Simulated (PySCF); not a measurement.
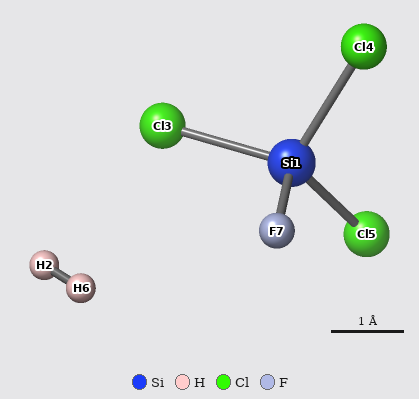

**Figure 1.** The input geometry (ball-and-stick view, seen at a tilt; atoms are numbered from 1 in the order of the input).

# SiH2Cl3F: single-point calculation

System: SiH2Cl3F.
Method: RKS PBE0-D4/def2-TZVPP, density fitting (PySCF 2.14.0).

The geometry is the product side of a reaction. The reaction was set up to form Si1–F7 and H2–H6 and to break Si1–H2 and H6–F7 (atoms counted from 1 in the order of the input); sticks are drawn by distance alone. The geometry comes from this level: PBE0-D4/def2-TZVP.

Input file
```python
import json, numpy as np
from pyscf import gto, scf, dft, mp, cc
EV, BOHR = 27.211386245988, 0.529177210903
mol = gto.M(atom="""
Si -1.091829 0.271940 0.100272
H 2.849733 -0.892503 -0.415958
Cl -0.626328 -1.312353 -1.053216
Cl -2.267562 -0.292775 1.635188
Cl -1.995039 1.701580 -0.994518
H 2.942471 -0.308821 0.039361
F 0.240314 0.869133 0.690833
""", basis="def2-tzvpp", charge=0, spin=0, max_memory=8670, verbose=0)
def mean_field(mol, dm=None):
    mf = dft.RKS(mol, xc="pbe0").density_fit()
    mf.conv_tol = 1e-9; mf.grids.level = 4
    mf.kernel(dm0=dm)
    if not mf.converged: mf = mf.newton().run(mf.mo_coeff, mf.mo_occ)
    assert mf.converged
    return mf
def d4(mol):
    from pyscf.dispersion.dftd4 import DFTD4Dispersion
    real = gto.M(atom=[(mol.atom_pure_symbol(i), mol.atom_coord(i)) for i in range(7)], unit='B', charge=mol.charge, spin=None, basis='def2-svp', verbose=0)
    r = DFTD4Dispersion(real, xc="pbe0", atm=True).get_dispersion(grad=True); return r["energy"], r["gradient"]
def energy_and_gradient(mol, dm=None):
    mf = mean_field(mol, dm); e, g = d4(mol)
    return mf, (mf.e_tot + e) * EV, (mf.nuc_grad_method().kernel()[:7] + g) * EV / BOHR
out = {}
mf = mean_field(mol); e = d4(mol)[0]
out.update(energy=(mf.e_tot + e) * EV, converged=True, dispersion=e * EV)
out['s2'] = mf.spin_square()[0]; out['nelec'] = mol.nelec
print(f"Total energy {out['energy']:.6f} eV, <S^2> {out['s2']:.4f}")
json.dump(out, open("out.json", "w"), default=float)
```

Launch command:
```bash
OMP_NUM_THREADS=4 python run.py
```

Output
```
Total energy -48185.165495 eV, <S^2> 0.0000
```

Summary

- outcome: converged
- total energy: −48185.1655 eV
- dispersion energy: −0.2014 eV
- hardware: 4 threads of Arm Neoverse V2, 23 GiB of memory available, shared host
- wall time: 14 s (CPU time 47 s)
- peak memory: 0.89 GiB
